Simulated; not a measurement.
CH4AlNO

```yaml
atoms:
  - { symbol: N, position_ang: [-0.8774, 1.7910, -0.3474] }
  - { symbol: Al, position_ang: [-1.1672, 0.0617, -0.2250] }
  - { symbol: C, position_ang: [-1.5605, -1.7857, -0.3697] }
  - { symbol: O, position_ang: [-1.0706, -1.2197, 0.9202] }
  - { symbol: H, position_ang: [-1.0220, 2.3471, -1.1840] }
  - { symbol: H, position_ang: [-0.5394, 2.3764, 0.4111] }
  - { symbol: H, position_ang: [-0.8716, -2.5260, -0.8080] }
  - { symbol: H, position_ang: [-2.5790, -2.2011, -0.3025] }
```

Level of theory: RKS B3LYP-D4/def2-SVP.

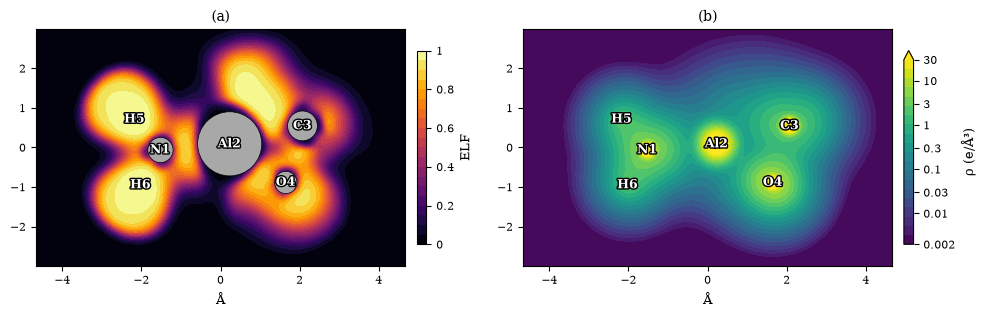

Figure 1. (a) electron localisation function; (b) total electron density on the plane of atoms N1, Al2 and O4. Grey discs cover the atomic cores in the ELF map.

Describe what can be read from this map.

Answer. The plane passes through N, Al, C, O and H nuclei.
C–O (1.49 Å): ρ at the midpoint is about 1.7 e/Å³, with its minimum of 1.5 e/Å³ about 0.6 Å from C; the ELF peaks at about 0.85 between the atoms (a shared but strongly polarised pair).
Al–O (1.72 Å): ρ is about 0.83 e/Å³ halfway; the ELF peaks at about 0.85 in the valence shell of O, 0.6 Å from its nucleus, and is about 0.40 at the midpoint.
Al–N (1.76 Å): ρ at the midpoint is about 0.85 e/Å³; the ELF peaks at about 0.90 in the valence shell of N, 0.6 Å from its nucleus, and is about 0.55 at the midpoint.
C–Al (1.89 Å): ρ at the midpoint is about 0.66 e/Å³; the ELF peaks at about 0.80 between the atoms, as expected for a polar covalent bond.
N–H (1.01 Å): ρ is about 2.7 e/Å³ halfway; the ELF climbs to about 1 towards the hydrogen, as it does in any bond to H (an ordinary covalent bond to hydrogen).
The ELF also peaks beside O4, away from the bonds: lone-pair regions.

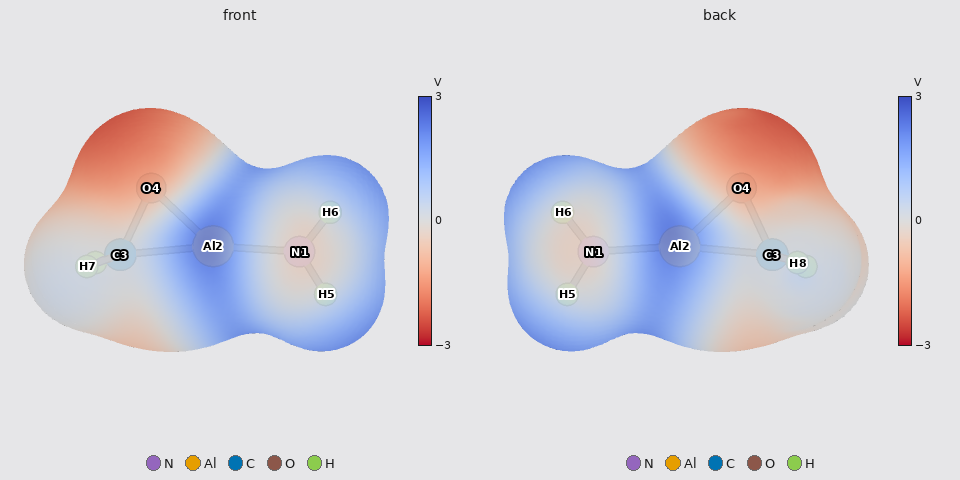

Figure 2. The electrostatic potential painted on the density surface at 0.002 e/bohr³, seen from the front and from behind; red is negative and blue positive.

Where is the surface potential most negative and most positive?

Answer. The most negative region (about −2.3 V) lies over O4, the most positive (about +2.2 V) over Al2. O4 is a likely acceptor of a hydrogen bond.

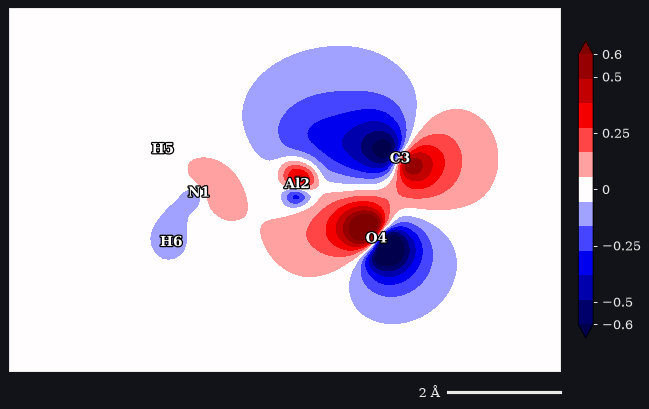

Figure 3. The HOMO on the plane of atoms Al2, N1 and H5 (values in Å⁻³ᐟ²; the overall sign is arbitrary).

What is the character of this orbital?

Answer. It lies mainly on O4 (about 35 %), C3 (about 30 %) and Al2 (about 25 %). Its energy is −5.88 eV.

Time and hardware: the B3LYP-D4/def2-SVP relaxation behind this (8 atoms in its input) took 24 s of wall time on one thread of Intel Xeon Platinum 8488C (Sapphire Rapids). The command was `dft run input.yaml --threads 1 --pin off --max-ram 2048MiB --backend cpu --events-out ev --progress --plain --runs-dir out`. The host was shared with other jobs. The program was a development build.
